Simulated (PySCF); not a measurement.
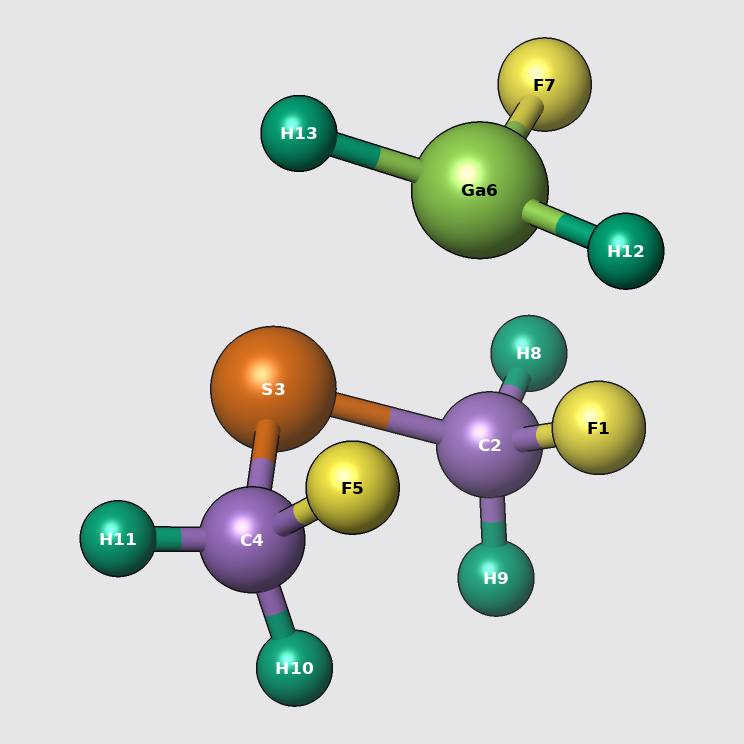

The geometry was computed by an optimisation with GFN2-xTB. No frequency run is at hand to confirm it as a minimum. Method: B3LYP/pcJ-1 (pcSseg-1 on Ga) indirect spin-spin coupling, non-relativistic, gas phase (PySCF 2.14.0). Isotopes: 13C, 19F, 1H, 33S.

Give the spin–spin coupling constants of these pairs, with the number of bonds between them: F1/C2, C4/F5, F1/H8, F1/S3, S3/F7, F5/H10, F5/H11, F7/H12, F1/C4, C2/F7, C2/F5.

```csv
pair,bonds apart,J (Hz)
"F1, C2",1,−274.0
"C4, F5",1,−268.2
"F1, H8",2,46.8
"F1, S3",2,14.4
"S3, F7",2,4.3
"F5, H10",2,66.4
"F5, H11",2,53.7
"F7, H12",2,46.2
"F1, C4",3,6.5
"C2, F7",3,4.0
"C2, F5",3,0.8
```

Density functionals are unreliable for couplings to fluorine, so those rows may be far off.

The geometry is semi-empirical. Around Ga such bond lengths and angles can be off by a tenth of an ångström or more and by several degrees, and values that hang on the shape move with them.

The PySCF run behind this (13 atoms in its input) needed 3.1 min of wall time on one thread of Arm Neoverse N1, with a peak memory of 1.1 GiB. The host was shared with other jobs.
